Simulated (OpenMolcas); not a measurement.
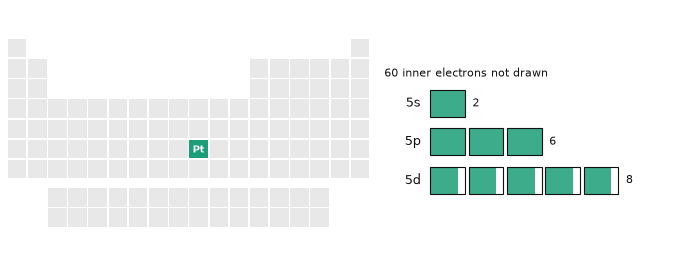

**Figure 1.** Left, the place of platinum in the periodic table; right, the outer shells of the leading configuration of the lowest level: a box for each of the 2l + 1 orbitals, shaded by the share of the shell that is filled, with the electron count at the right.

Multiconfigurational calculation, with input and output: Pt²⁺ complex

Pt²⁺ with 6 ligands (F; octahedron, 1.938 Å), embedded in K2NaGaF6 by model potentials and point charges, whose field is part of the energies. Computed at this level: state-averaged SS-CASPT2, IPEA shift 0.25, real shift 0.3 hartree, closed shells 5s 5p of the metal and the valence shells of the ligands correlated, active space 8 electrons in the shell 5d, basis ANO-RCC-VTZP on the metal and ANO-RCC-VDZP on the ligands, DKH2 scalar Hamiltonian, spin-orbit coupling by RASSI with atomic mean-field integrals (OpenMolcas).

### The program's output (extracts)
```
--- CASPT2 ---
Orbital specifications:
      -----------------------

      Symmetry species                           1   2
                                                ag  au
      Frozen orbitals                           17  19
      Inactive orbitals                         13  15
      Active orbitals                            5   0
      Secondary orbitals                        61  62
      Deleted orbitals                           0   0
      Number of basis functions                 96  96
Type of calculation                        SS-CASPT2
      Fock operator                              state-specific
      IPEA shift                                 0.25
      Real shift                                 0.30
      Imaginary shift                            0.00
      The input orbitals will be transformed to quasi-canonical
Reference energy:      -18994.1194989765
      E2 (Non-variational):      -1.6832858666
      Shift correction:          -0.1016048680
      E2 (Variational):          -1.7848907346
      Total energy:          -18995.9043897111
      Residual norm:              0.0000001361
      Reference weight:           0.74700
      Contributions to the CASPT2 correlation energy
      Active & Virtual Only:         -0.1624011252
      One Inactive Excited:          -0.3112460630
      Two Inactive Excited:          -1.2096386784
Reference energy:      -18993.9886662522
      E2 (Non-variational):      -1.6748875890
      Shift correction:          -0.1009061832
      E2 (Variational):          -1.7757937722
      Total energy:          -18995.7644600243
      Residual norm:              0.0000002533
      Reference weight:           0.74830
      Contributions to the CASPT2 correlation energy
      Active & Virtual Only:         -0.1588493336
      One Inactive Excited:          -0.3146906215
      Two Inactive Excited:          -1.2013476339
::    CASPT2 Root  1     Total energy: -18995.90438971
::    CASPT2 Root  2     Total energy: -18995.76446002
::    CASPT2 Root  3     Total energy: -18995.76403492
::    CASPT2 Root  4     Total energy: -18995.76409938
::    CASPT2 Root  5     Total energy: -18995.73753515
::    CASPT2 Root  6     Total energy: -18995.73757380
::    CASPT2 Root  7     Total energy: -18995.73698503
::    CASPT2 Root  8     Total energy: -18995.61579851
::    CASPT2 Root  9     Total energy: -18995.61581330
::    CASPT2 Root 10     Total energy: -18995.61591890
--- CASPT2 ---
Orbital specifications:
      -----------------------

      Symmetry species                           1   2
                                                ag  au
      Frozen orbitals                           17  19
      Inactive orbitals                         13  15
      Active orbitals                            5   0
      Secondary orbitals                        61  62
      Deleted orbitals                           0   0
      Number of basis functions                 96  96
Type of calculation                        SS-CASPT2
      Fock operator                              state-specific
      IPEA shift                                 0.25
      Real shift                                 0.30
      Imaginary shift                            0.00
      The input orbitals will be transformed to quasi-canonical
Reference energy:      -18994.0628527727
      E2 (Non-variational):      -1.7010852142
      Shift correction:          -0.1037123665
      E2 (Variational):          -1.8047975806
      Total energy:          -18995.8676503534
      Residual norm:              0.0000001636
      Reference weight:           0.74310
      Contributions to the CASPT2 correlation energy
      Active & Virtual Only:         -0.1669683001
      One Inactive Excited:          -0.3225921893
      Two Inactive Excited:          -1.2115247247
Reference energy:      -18994.0628527711
      E2 (Non-variational):      -1.7010832968
      Shift correction:          -0.1037121638
      E2 (Variational):          -1.8047954606
      Total energy:          -18995.8676482317
      Residual norm:              0.0000001635
      Reference weight:           0.74310
      Contributions to the CASPT2 correlation energy
      Active & Virtual Only:         -0.1669670971
      One Inactive Excited:          -0.3225914747
      Two Inactive Excited:          -1.2115247250
::    CASPT2 Root  1     Total energy: -18995.86765035
::    CASPT2 Root  2     Total energy: -18995.86764823
::    CASPT2 Root  3     Total energy: -18995.82803910
::    CASPT2 Root  4     Total energy: -18995.72602627
::    CASPT2 Root  5     Total energy: -18995.72602620
::    CASPT2 Root  6     Total energy: -18995.72533552
::    CASPT2 Root  7     Total energy: -18995.71429653
::    CASPT2 Root  8     Total energy: -18995.71441687
::    CASPT2 Root  9     Total energy: -18995.71425829
::    CASPT2 Root 10     Total energy: -18995.57979974
::    CASPT2 Root 11     Total energy: -18995.57967222
::    CASPT2 Root 12     Total energy: -18995.57914551
::    CASPT2 Root 13     Total energy: -18995.57913612
::    CASPT2 Root 14     Total energy: -18995.57913727
::    CASPT2 Root 15     Total energy: -18995.51677361
```

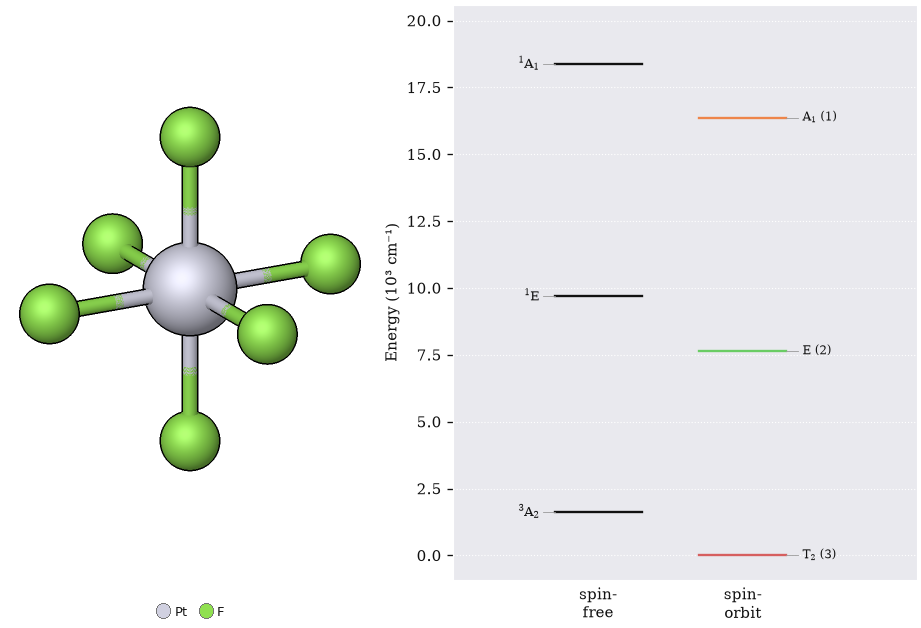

**Figure 2.** Pt²⁺ (5d⁸) as a dopant in K₂NaGaF₆, a cluster with its 6 nearest F⁻ at 1.938 Å (octahedron) embedded in model potentials and point charges; the geometry was set, not optimised, and its levels. Labels give the representation in O, Td, D4 or D3 as the site allows (double group for half-integer spin) where it could be assigned and, in brackets, the degeneracy; spin-free states, where drawn, share the zero of the spin-orbit levels. The ground level is T₂, 3-fold degenerate, 99 % from states of spin multiplicity 3. The next level lies at 7,630 cm⁻¹ (E). The lowest spin-free state is ³A₂.

### Input file
```
&GATEWAY
Basis set
Pt.ANO-RCC-VTZP.
Pt1 0.0 0.0 0.0 Angstrom
End of basis
Basis set
F.ANO-RCC-VDZP.
L1 1.938000 0.000000 0.000000 Angstrom
L2 0.000000 1.938000 0.000000 Angstrom
L3 0.000000 0.000000 1.938000 Angstrom
End of basis
Basis set
Na.EMB-AIMP.Barandiaran.6s3p.1s1p.ECP.K2NaGaF6.
PseudoCharge
* 3 symmetry-unique lattice sites within 7.6 angstrom
End of basis
Basis set
K.EMB-AIMP.Barandiaran.0s.0s.ECP.K2NaGaF6.
PseudoCharge
* 16 symmetry-unique lattice sites within 7.6 angstrom
End of basis
Basis set
Na.EMB-AIMP.Barandiaran.0s.0s.ECP.K2NaGaF6.
PseudoCharge
* 4 symmetry-unique lattice sites within 7.6 angstrom
End of basis
Basis set
F.EMB-AIMP.Barandiaran.0s.0s.ECP.K2NaGaF6.
PseudoCharge
* 39 symmetry-unique lattice sites within 7.6 angstrom
End of basis
Basis set
Ga.EMB-AIMP.Barandiaran.0s.0s.ECP.K2NaGaF6.
PseudoCharge
* 6 symmetry-unique lattice sites within 7.6 angstrom
End of basis
Symmetry
XYZ
AngMom=0.0 0.0 0.0
AMFI
RICD
XField
1521 Angstrom 0
* Evjen-weighted lattice charges
&SEWARD
&RASSCF
FileOrb=start.orb
Symmetry=1
Spin=3
nActEl=8 0 0
Inactive=30 34
Ras2=5 0
CIRoot=10 10 1
SDav=10
CIMx=300
Iter=150 100
PrWF=0.3
OrbListing=Nothing
MaxOrb=0
LevShft=1.0
>>> COPY $Project.JobIph JOB001
&RASSCF
FileOrb=start.orb
Symmetry=1
Spin=1
nActEl=8 0 0
Inactive=30 34
Ras2=5 0
CIRoot=15 15 1
SDav=15
CIMx=300
Iter=150 100
PrWF=0.3
OrbListing=Nothing
MaxOrb=0
LevShft=1.0
>>> COPY $Project.JobIph JOB002
&RASSI
NrOfJobIphs=2 10 15
1 2 3 4 5 6 7 8 9 10
1 2 3 4 5 6 7 8 9 10 11 12 13 14 15
IphNames
JOB001
JOB002
EJob
SpinOrbit
DIPRint=1.0
SOCoupling=1000.0
Subsets=2
Property=9
'ANGMOM' 1 'ANGMOM' 2 'ANGMOM' 3 'MLTPL  1' 1 'MLTPL  1' 2 'MLTPL  1' 3
'AMFI' 1 'AMFI' 2 'AMFI' 3
SOProperty=3
'ANGMOM' 1 'ANGMOM' 2 'ANGMOM' 3
>>> COPY JOB001 $Project.JobIph
&CASPT2
Multistate=10 1 2 3 4 5 6 7 8 9 10
NoMult
Frozen=17 19
IPEA=0.25
Shift=0.3
MaxIter=60
WThr=0.0 0.3 0.05
PrWF=0.5
NoMix
>>> COPY JOB002 $Project.JobIph
&CASPT2
Multistate=15 1 2 3 4 5 6 7 8 9 10 11 12 13 14 15
NoMult
Frozen=17 19
IPEA=0.25
Shift=0.3
MaxIter=60
WThr=0.0 0.3 0.05
PrWF=0.5
NoMix
```

The file start.orb holds starting orbitals from an earlier step. A driver script formed the levels outside the program, from RASSI's spin-orbit matrix and the CASPT2 energies (for multi-state variants, the effective Hamiltonian), averaged over the components of each term or state. The log and the time are those of the CASPT2 step.

Command:
```bash
OMP_NUM_THREADS=1 MOLCAS_MEM=2457 MOLCAS_PROJECT=a pymolcas a.inp > a.log  # once for each step of the input, in one work folder
```

### Key numbers

- outcome: converged
- energy of the lowest spin-free term: −18995.90439 hartree
- energy of the lowest spin-orbit level: −18995.91181 hartree
- CASPT2 correlation energy: −1.7849 hartree
- largest spread among components of a term: 151.6 cm⁻¹
- lowest reference weight: 0.742
- hardware: 1 thread of Arm Neoverse V2, 24 GiB of memory available, shared host
- wall time: 2.3 min
- peak memory: 0.59 GiB

### Remarks

The components of ¹T2, which symmetry makes degenerate, are split by 152 cm⁻¹ in CASPT2, and those of 2 more by over 50 cm⁻¹. This is an artefact; the levels of such states rest on averages and are uncertain by about as much. Caveats: the geometry is set by hand, with no relaxation.
